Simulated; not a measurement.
**Geometry relaxation, with input and output: CH3BNSi**

CH3BNSi, multiplicity 2, computed with UKS PBE0-D4/def2-TZVP.

Figures and captions count atoms from 1; the log counts them from 0 in places.

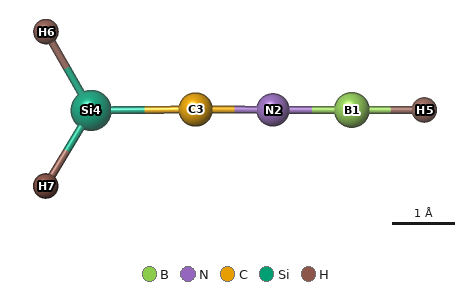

Figure 1. The structure as given in the input (ball-and-stick view, seen on its broad side; atoms are numbered from 1 in the order of the input). Bond lengths as drawn: B–H 1.19 Å, B–N 1.29 Å, C–N 1.27 Å, C–Si 1.72 Å and H–Si 1.50 Å.

The input
```yaml
crystal:
  periodic: [false, false, false]
  atoms:
    - { symbol: B, position_ang: [-1.372725, -1.668161, -1.092749] }
    - { symbol: "N", position_ang: [-0.646603, -0.773402, -0.509494] }
    - { symbol: C, position_ang: [0.040861, 0.118884, 0.071672] }
    - { symbol: Si, position_ang: [1.210864, 1.165905, 0.778739] }
    - { symbol: H, position_ang: [-2.040056, -2.491086, -1.627555] }
    - { symbol: H, position_ang: [1.336416, 1.167853, 2.272072] }
    - { symbol: H, position_ang: [1.471243, 2.480009, 0.107316] }
magnetization:
  spin_polarized: true
  initial_magnetization: 1
basis:
  gaussian: { orbitals: def2-TZVP }
hamiltonian:
  xc: pbe0
  dispersion: d4
output:
  forces: true
relax:
  f_tol: 0.003
  max_steps: 120
```

Machine: 1 thread of Intel Xeon (Granite Rapids), 96 GiB of memory available, shared host.

Launch command:
```bash
dft run input.yaml --threads 1 --pin off --max-ram 2560MiB --backend cpu --events-out ev --progress --plain --runs-dir out
```

What the program printed
```
The last accepted step is kept in [file] (removed where the run ends without a failure and the disk answers)
Engine: dft, x86_64-unknown-linux-gnu
Functional definition: PBE0
  parameter a = 0.25
  parameter kappa = 0.804
  parameter beta = 0.06672455060314922
  exchange = (1 - a)*pbe_x(kappa = kappa, mu = beta*pi^2/3) + a*exact_x
  correlation = pbe_c(beta = beta)
904 factors; their error is unknown
mean field evaluation 1: about -11111.1526 eV, gradient 4.4e1 eV
mean field evaluation 2: about -11072.4504 eV, gradient 9.1e1 eV
mean field evaluation 4: about -11120.1227 eV, gradient 7.1e0 eV
mean field evaluation 8: about -11120.4962 eV, gradient 2.3e-1 eV
mean field evaluation 16: about -11120.5487 eV, gradient 9.4e-3 eV
mean field -11120.54868464 eV, -408.6726263817 hartree, gradient 2.0e-5 eV, S^2 0.852663; 2 other end points of the search recorded, 0 dependent functions left out
the calculation of the forces begins
reference -11120.54872114 eV, -408.6726277232 hartree; 18, 17 occupied and 130, 131 virtual orbitals, 904 factors
relax step   1: F+E_penalty+E_count = -11120.66568072 eV  Δ(F+E_penalty+E_count) = +0.000e0 eV  max|allowed force component| = 7.126e-1 eV/Å  Δτ_max = 0.0000 Å  (55 SCF iters, accepted)
these checks for a lower state are left out or cut short: starts, cluster_reference, orbital_swaps, neighbouring_geometries, increment
904 factors; their error is unknown
mean field evaluation 32: about -11120.5405 eV, gradient 8.0e-3 eV
mean field -11120.58452604 eV, -408.6739435290 hartree, gradient 2.8e-5 eV, S^2 0.841625; 0 other end points of the search recorded, 0 dependent functions left out
the calculation of the forces begins
reference -11120.58456242 eV, -408.6739448661 hartree; 18, 17 occupied and 130, 131 virtual orbitals, 904 factors
relax step   2: F+E_penalty+E_count = -11120.70232271 eV  Δ(F+E_penalty+E_count) = -3.664e-2 eV  max|allowed force component| = 2.345e-1 eV/Å  Δτ_max = 0.0378 Å  (48 SCF iters, accepted)
these checks for a lower state are left out or cut short: starts, cluster_reference, orbital_swaps, neighbouring_geometries, increment
904 factors; their error is unknown
mean field -11120.58798561 eV, -408.6740706657 hartree, gradient 1.0e-5 eV, S^2 0.831921; 0 other end points of the search recorded, 0 dependent functions left out
the calculation of the forces begins
reference -11120.58802194 eV, -408.6740720011 hartree; 18, 17 occupied and 130, 131 virtual orbitals, 904 factors
relax step   3: F+E_penalty+E_count = -11120.70606185 eV  Δ(F+E_penalty+E_count) = -3.739e-3 eV  max|allowed force component| = 1.327e-1 eV/Å  Δτ_max = 0.0120 Å  (49 SCF iters, accepted)
these checks for a lower state are left out or cut short: starts, cluster_reference, orbital_swaps, neighbouring_geometries, increment
904 factors; their error is unknown
mean field -11120.58315068 eV, -408.6738929854 hartree, gradient 4.5e-5 eV, S^2 0.809883; 0 other end points of the search recorded, 0 dependent functions left out
the calculation of the forces begins
reference -11120.58318715 eV, -408.6738943257 hartree; 18, 17 occupied and 130, 131 virtual orbitals, 904 factors
relax step   4: F+E_penalty+E_count = -11120.70122948 eV  Δ(F+E_penalty+E_count) = +4.832e-3 eV  max|allowed force component| = 3.647e-1 eV/Å  Δτ_max = 0.0928 Å  (44 SCF iters, rejected (line search))
these checks for a lower state are left out or cut short: starts, cluster_reference, orbital_swaps, neighbouring_geometries, increment
904 factors; their error is unknown
mean field -11120.59178246 eV, -408.6742101975 hartree, gradient 3.4e-5 eV, S^2 0.816201; 0 other end points of the search recorded, 0 dependent functions left out
the calculation of the forces begins
reference -11120.59181882 eV, -408.6742115339 hartree; 18, 17 occupied and 130, 131 virtual orbitals, 904 factors
relax step   5: F+E_penalty+E_count = -11120.70985569 eV  Δ(F+E_penalty+E_count) = -3.794e-3 eV  max|allowed force component| = 1.169e-1 eV/Å  Δτ_max = 0.0448 Å  (44 SCF iters, accepted)
these checks for a lower state are left out or cut short: starts, cluster_reference, orbital_swaps, neighbouring_geometries, increment
904 factors; their error is unknown
mean field evaluation 64: about -11120.5895 eV, gradient 2.9e-3 eV
mean field -11120.58953208 eV, -408.6741274977 hartree, gradient 3.9e-5 eV, S^2 0.794809; 0 other end points of the search recorded, 0 dependent functions left out
the calculation of the forces begins
reference -11120.58956861 eV, -408.6741288402 hartree; 18, 17 occupied and 130, 131 virtual orbitals, 904 factors
relax step   6: F+E_penalty+E_count = -11120.70740885 eV  Δ(F+E_penalty+E_count) = +2.447e-3 eV  max|allowed force component| = 6.609e-1 eV/Å  Δτ_max = 0.1000 Å  (45 SCF iters, rejected (line search))
these checks for a lower state are left out or cut short: starts, cluster_reference, orbital_swaps, neighbouring_geometries, increment
904 factors; their error is unknown
mean field -11120.59449843 eV, -408.6743100077 hartree, gradient 3.2e-5 eV, S^2 0.804683; 0 other end points of the search recorded, 0 dependent functions left out
the calculation of the forces begins
reference -11120.59453489 eV, -408.6743113474 hartree; 18, 17 occupied and 130, 131 virtual orbitals, 904 factors
relax step   7: F+E_penalty+E_count = -11120.71250096 eV  Δ(F+E_penalty+E_count) = -2.645e-3 eV  max|allowed force component| = 3.849e-2 eV/Å  Δτ_max = 0.0500 Å  (44 SCF iters, accepted)
these checks for a lower state are left out or cut short: starts, cluster_reference, orbital_swaps, neighbouring_geometries, increment
904 factors; their error is unknown
mean field -11120.59556288 eV, -408.6743491255 hartree, gradient 2.6e-5 eV, S^2 0.798692; 0 other end points of the search recorded, 0 dependent functions left out
the calculation of the forces begins
reference -11120.59559941 eV, -408.6743504678 hartree; 18, 17 occupied and 130, 131 virtual orbitals, 904 factors
relax step   8: F+E_penalty+E_count = -11120.71352703 eV  Δ(F+E_penalty+E_count) = -1.026e-3 eV  max|allowed force component| = 2.807e-2 eV/Å  Δτ_max = 0.0500 Å  (44 SCF iters, accepted)
these checks for a lower state are left out or cut short: starts, cluster_reference, orbital_swaps, neighbouring_geometries, increment
904 factors; their error is unknown
mean field -11120.59583072 eV, -408.6743589683 hartree, gradient 2.1e-5 eV, S^2 0.796312; 0 other end points of the search recorded, 0 dependent functions left out
the calculation of the forces begins
reference -11120.59586727 eV, -408.6743603114 hartree; 18, 17 occupied and 130, 131 virtual orbitals, 904 factors
relax step   9: F+E_penalty+E_count = -11120.71377945 eV  Δ(F+E_penalty+E_count) = -2.524e-4 eV  max|allowed force component| = 5.194e-2 eV/Å  Δτ_max = 0.0427 Å  (44 SCF iters, accepted)
these checks for a lower state are left out or cut short: starts, cluster_reference, orbital_swaps, neighbouring_geometries, increment
904 factors; their error is unknown
mean field -11120.59589629 eV, -408.6743613782 hartree, gradient 2.1e-5 eV, S^2 0.797029; 0 other end points of the search recorded, 0 dependent functions left out
the calculation of the forces begins
reference -11120.59593285 eV, -408.6743627215 hartree; 18, 17 occupied and 130, 131 virtual orbitals, 904 factors
relax step  10: F+E_penalty+E_count = -11120.71383591 eV  Δ(F+E_penalty+E_count) = -5.646e-5 eV  max|allowed force component| = 3.517e-2 eV/Å  Δτ_max = 0.0081 Å  (47 SCF iters, accepted)
these checks for a lower state are left out or cut short: starts, cluster_reference, orbital_swaps, neighbouring_geometries, increment
904 factors; their error is unknown
mean field evaluation 96: about -11120.5520 eV, gradient 2.1e-1 eV
mean field -11120.59596427 eV, -408.6743638761 hartree, gradient 1.7e-5 eV, S^2 0.796795; 0 other end points of the search recorded, 0 dependent functions left out
the calculation of the forces begins
reference -11120.59600082 eV, -408.6743652193 hartree; 18, 17 occupied and 130, 131 virtual orbitals, 904 factors
relax step  11: F+E_penalty+E_count = -11120.71392281 eV  Δ(F+E_penalty+E_count) = -8.691e-5 eV  max|allowed force component| = 2.331e-3 eV/Å  Δτ_max = 0.0028 Å  (38 SCF iters, accepted)
904 factors; their error is unknown
mean field evaluation 128: about -11119.4025 eV, gradient 4.7e0 eV
```

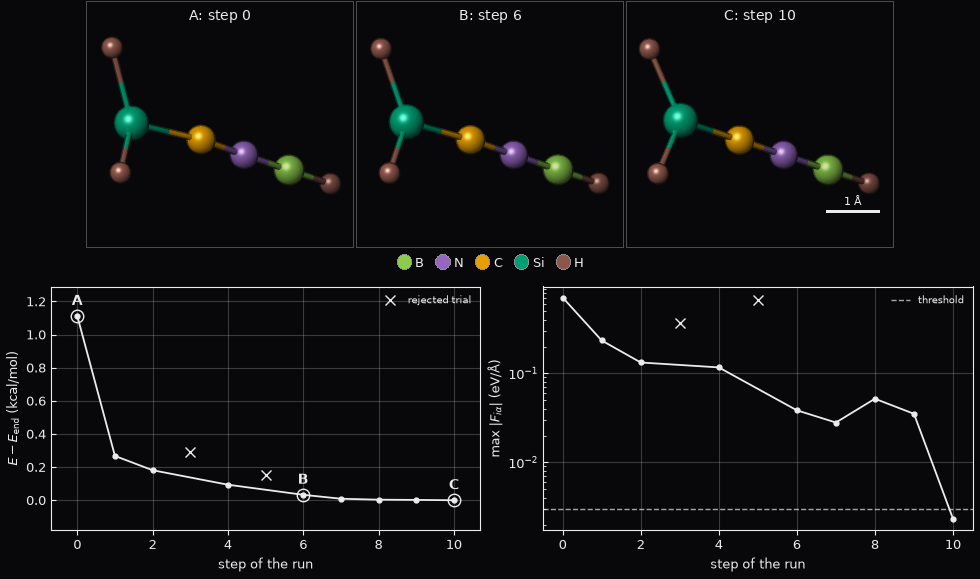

Figure 2. Frames of the relaxation (ball-and-stick view, seen at a tilt) above the curves, on which the letters mark them (the first geometry is step 0 here and step 1 in the log).

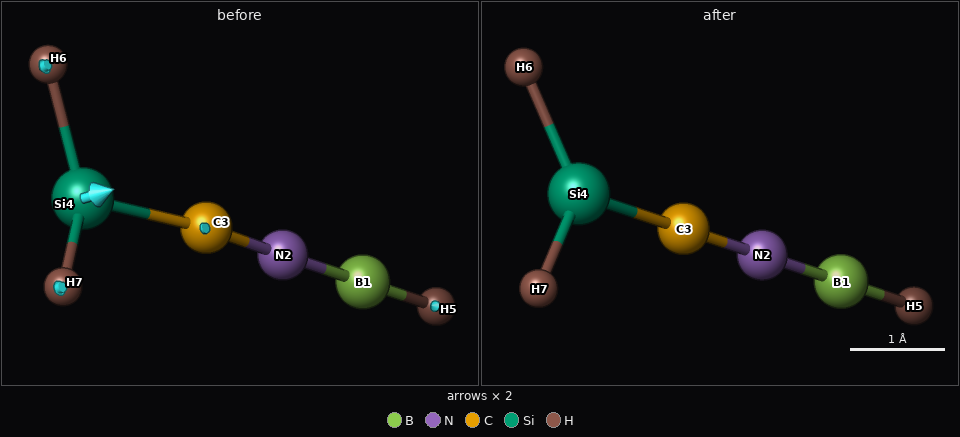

Figure 3. Before (left) and after (right) the relaxation, at one scale (ball-and-stick view, seen at a tilt). The teal arrows give the displacements, magnified 2 times. The energy falls by 1.11 kcal/mol in 10 geometry steps. The largest force component goes from 0.71 to 0.0023 eV/Å. The line search rejected the trial steps at points 3, 5 (counted from 0) and went back. The atom that moves furthest after the best rigid fit is Si4 (0.21 Å). Largest moves by element: Si 0.21 Å, H 0.08 Å, C 0.05 Å, B 0.02 Å, N 0.01 Å. Among the contacts that change: C3–Si4 1.722 → 1.681 Å, B1–N2 1.292 → 1.266 Å, Si4–H6 1.499 → 1.475 Å, B1–H5 1.187 → 1.169 Å. Among the angles that change: N2–C3–Si4 170.0° → 180.0°, C3–Si4–H6 117.8° → 121.2°. (Atoms are counted from 1 in the order of the input.)

```
mean field -11120.59596427 eV, -408.6743638761 hartree, gradient 1.6e-5 eV, S^2 0.796795; 5 other end points of the search recorded, 0 dependent functions left out
the calculation of the forces begins
reference -11120.59600082 eV, -408.6743652193 hartree; 18, 17 occupied and 130, 131 virtual orbitals, 904 factors
Total energy: -11120.71395936 eV, -408.6787001160 hartree
Atom 0 at    -1.356886    -1.654780    -1.083581 Å, force     0.001338     0.001697     0.001094 eV/Å
Atom 1 at    -0.640512    -0.781076    -0.511406 Å, force    -0.000679    -0.000884    -0.000564 eV/Å
Atom 2 at     0.074208     0.090767     0.059555 Å, force     0.001408     0.001698     0.001025 eV/Å
Atom 3 at     1.025731     1.249825     0.818456 Å, force    -0.002043    -0.002331    -0.001468 eV/Å
Atom 4 at    -2.018177    -2.461282    -1.611769 Å, force     0.000728     0.000860     0.000585 eV/Å
Atom 5 at     1.391785     1.126756     2.242156 Å, force    -0.000318    -0.000050    -0.001079 eV/Å
Atom 6 at     1.523851     2.429791     0.086589 Å, force    -0.000435    -0.000990     0.000407 eV/Å
Dipole moment:    -0.059457    -0.072692    -0.047633 e Å
```

Trajectory as extended XYZ (Å, eV, eV/Å), 11 frames, from step=1 to step=11
```
7
Properties=species:S:1:pos:R:3:forces:R:3 step=1 energy=-11120.66568
B    -1.3727   -1.6682   -1.0927    0.5745   0.7126   0.4648
N    -0.6466   -0.7734   -0.5095   -0.4044  -0.5269  -0.3369
C     0.0409    0.1189    0.0717    0.0288  -0.0627  -0.0375
Si    1.2109    1.1659    0.7787   -0.3476  -0.1232  -0.0941
H    -2.0401   -2.4911   -1.6276    0.2640   0.3273   0.2110
H     1.3364    1.1679    2.2721   -0.0418  -0.0111  -0.3551
H     1.4712    2.4800    0.1073   -0.0736  -0.3159   0.1479
7
Properties=species:S:1:pos:R:3:forces:R:3 step=2 energy=-11120.70232
B    -1.3589   -1.6515   -1.0818    0.0963   0.1241   0.0807
N    -0.6436   -0.7688   -0.5061   -0.1371  -0.1854  -0.1166
C     0.0385    0.1183    0.0715    0.2019   0.1701   0.1136
Si    1.2033    1.1553    0.7720   -0.2345  -0.1122  -0.0818
H    -2.0180   -2.4651   -1.6110    0.0665   0.0819   0.0519
H     1.3227    1.1560    2.2504    0.0074  -0.0035  -0.0826
H     1.4560    2.4558    0.1051   -0.0004  -0.0750   0.0348
7
Properties=species:S:1:pos:R:3:forces:R:3 step=3 energy=-11120.70606
B    -1.3543   -1.6475   -1.0790    0.0028   0.0105   0.0064
N    -0.6430   -0.7672   -0.5048   -0.0598  -0.0597  -0.0370
C     0.0364    0.1209    0.0733    0.1327   0.0825   0.0566
Si    1.1913    1.1554    0.7713   -0.1192  -0.0285  -0.0245
H    -2.0098   -2.4582   -1.6069   -0.0036  -0.0078  -0.0061
H     1.3233    1.1497    2.2439    0.0239   0.0032  -0.0002
H     1.4561    2.4469    0.1021    0.0232  -0.0002   0.0047
7
Properties=species:S:1:pos:R:3:forces:R:3 step=4 energy=-11120.70123 accepted=F
B    -1.3514   -1.6425   -1.0760    0.0445   0.0589   0.0385
N    -0.6314   -0.7672   -0.5041   -0.1363  -0.2332  -0.1465
C     0.0737    0.1044    0.0656    0.1771   0.2656   0.1700
Si    1.1230    1.2108    0.8006   -0.2749  -0.3647  -0.2368
H    -2.0150   -2.4483   -1.6011   -0.0074  -0.0070  -0.0060
H     1.3328    1.1093    2.2506    0.0969   0.1241   0.1169
H     1.4683    2.4335    0.0643    0.1001   0.1562   0.0639
7
Properties=species:S:1:pos:R:3:forces:R:3 step=5 energy=-11120.70986
B    -1.3547   -1.6492   -1.0801   -0.0037   0.0014   0.0006
N    -0.6432   -0.7705   -0.5065   -0.0582  -0.0699  -0.0439
C     0.0437    0.1139    0.0698    0.1169   0.1041   0.0693
Si    1.1529    1.1760    0.7815   -0.0817  -0.0413  -0.0301
H    -2.0107   -2.4587   -1.6076   -0.0153  -0.0214  -0.0147
H     1.3396    1.1441    2.2452    0.0204   0.0066   0.0211
H     1.4725    2.4443    0.0978    0.0217   0.0205  -0.0022
7
Properties=species:S:1:pos:R:3:forces:R:3 step=6 energy=-11120.70741 accepted=F
B    -1.3584   -1.6565   -1.0848   -0.0675  -0.0833  -0.0533
N    -0.6467   -0.7818   -0.5124    0.3647   0.4805   0.3112
C     0.0622    0.1069    0.0678   -0.5118  -0.6609  -0.4302
Si    1.0678    1.2231    0.8047    0.1714   0.2327   0.1517
H    -2.0186   -2.4690   -1.6158    0.0736   0.0893   0.0580
H     1.3805    1.1366    2.2483   -0.0121   0.0014  -0.0691
H     1.5131    2.4408    0.0921   -0.0184  -0.0596   0.0317
7
Properties=species:S:1:pos:R:3:forces:R:3 step=7 energy=-11120.71250
B    -1.3577   -1.6516   -1.0817    0.0037  -0.0040  -0.0020
N    -0.6436   -0.7757   -0.5088   -0.0168  -0.0193  -0.0124
C     0.0535    0.1053    0.0663    0.0385   0.0373   0.0250
Si    1.1103    1.1994    0.7932   -0.0367  -0.0107  -0.0085
H    -2.0135   -2.4613   -1.6108   -0.0077  -0.0050  -0.0038
H     1.3594    1.1414    2.2466    0.0092  -0.0016   0.0046
H     1.4915    2.4425    0.0952    0.0099   0.0033  -0.0029
7
Properties=species:S:1:pos:R:3:forces:R:3 step=8 energy=-11120.71353
B    -1.3568   -1.6544   -1.0834    0.0038   0.0037   0.0026
N    -0.6443   -0.7779   -0.5100   -0.0097   0.0131   0.0077
C     0.0573    0.1021    0.0650    0.0079  -0.0281  -0.0168
Si    1.0684    1.2238    0.8053   -0.0052   0.0059   0.0038
H    -2.0138   -2.4641   -1.6128    0.0061   0.0068   0.0043
H     1.3785    1.1338    2.2452   -0.0012   0.0014  -0.0043
H     1.5107    2.4367    0.0906   -0.0017  -0.0029   0.0028
7
Properties=species:S:1:pos:R:3:forces:R:3 step=9 energy=-11120.71378
B    -1.3582   -1.6549   -1.0838   -0.0045  -0.0094  -0.0060
N    -0.6416   -0.7816   -0.5118    0.0357   0.0342   0.0232
C     0.0738    0.0908    0.0596   -0.0519  -0.0504  -0.0338
Si    1.0324    1.2443    0.8156    0.0363   0.0490   0.0317
H    -2.0189   -2.4623   -1.6124    0.0056   0.0102   0.0065
H     1.3903    1.1307    2.2437   -0.0096  -0.0073  -0.0264
H     1.5222    2.4330    0.0892   -0.0116  -0.0262   0.0050
7
Properties=species:S:1:pos:R:3:forces:R:3 step=10 energy=-11120.71384
B    -1.3568   -1.6546   -1.0835   -0.0112  -0.0140  -0.0092
N    -0.6412   -0.7808   -0.5113    0.0260   0.0352   0.0229
C     0.0729    0.0919    0.0602    0.0036  -0.0012  -0.0006
Si    1.0275    1.2500    0.8187   -0.0140  -0.0168  -0.0111
H    -2.0173   -2.4617   -1.6120    0.0015   0.0022   0.0014
H     1.3913    1.1247    2.2440   -0.0017   0.0103  -0.0232
H     1.5235    2.4304    0.0839   -0.0043  -0.0156   0.0197
7
Properties=species:S:1:pos:R:3:forces:R:3 step=11 energy=-11120.71392
B    -1.3569   -1.6548   -1.0836    0.0013   0.0017   0.0011
N    -0.6405   -0.7811   -0.5114   -0.0007  -0.0009  -0.0006
C     0.0742    0.0908    0.0596    0.0014   0.0017   0.0010
Si    1.0257    1.2498    0.8185   -0.0020  -0.0023  -0.0015
H    -2.0182   -2.4613   -1.6118    0.0007   0.0009   0.0006
H     1.3918    1.1268    2.2422   -0.0003  -0.0001  -0.0011
H     1.5239    2.4298    0.0866   -0.0004  -0.0010   0.0004
```

Key numbers

- outcome: converged
- total energy: −11120.7140 eV
- mean-field energy: −11120.5960 eV
- ⟨S²⟩: 0.797
- largest force (length of the vector) at the end: 0.003 eV/Å
- wall time: 55 s
- peak memory: 0.32 GiB
